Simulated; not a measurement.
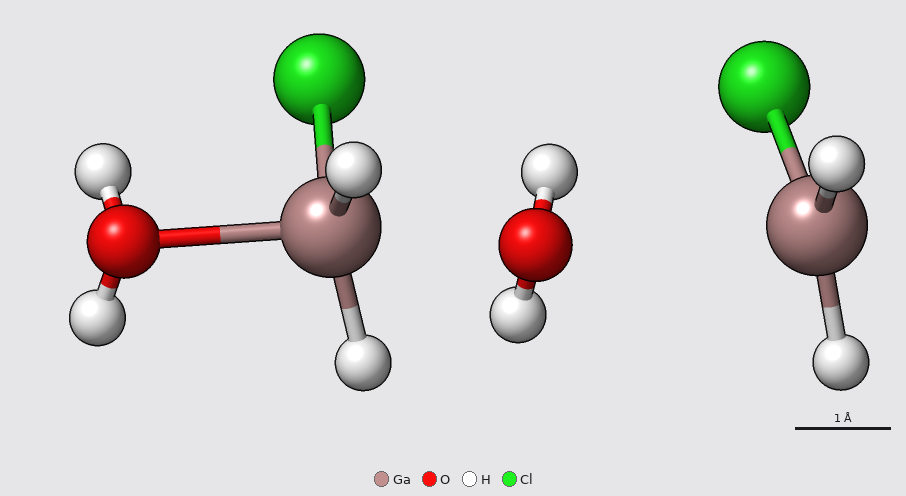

Two geometries of GaH$_{4}$OCl, drawn at one scale. One is the start of a relaxation, the other its converged end. A ball-and-stick model, seen at a tilt.

Computed with RKS B3LYP-D4/def2-mTZVP. Set-up: no spin polarisation; force threshold 0.03 eV/Å; at most 50 steps.

Which one is relaxed?

The left one is the relaxed one. The run was meant to prepare an end point of a later path (reaction) calculation, from a guessed geometry; whether the relaxed structure still is that end point isn't judged here. The energy falls by 34.5 kJ/mol in 7 geometry steps. The largest force component goes from 0.77 to 0.018 eV/Å. The O atom moves most after the best rigid fit: 0.44 Å. Largest moves by element: O 0.44 Å, H 0.39 Å, Ga 0.36 Å, Cl 0.14 Å. Some distances before and after: Ga–O 2.975 → 2.183 Å, H–O 0.987 → 0.974 Å, Ga–H 1.559 → 1.567 Å, Cl–Ga 2.231 → 2.237 Å. New bonds form, among them: Ga–O (2.97 → 2.18 Å). Among the angles between lasting bonds that change: H–Ga–H 132.3° → 129.2°.

Limits of the set-up: the start holds two separate molecules, 2.6 Å apart at their closest, whose relative position is a soft coordinate.

Time and hardware: a run of the B3LYP-D4/def2-mTZVP relaxation behind this (7 atoms in its input) took 14 s of wall time on 2 threads of Intel Xeon Platinum 8488C (Sapphire Rapids), with a peak memory of 0.21 GiB. The host was shared with other jobs. The program was a development build.
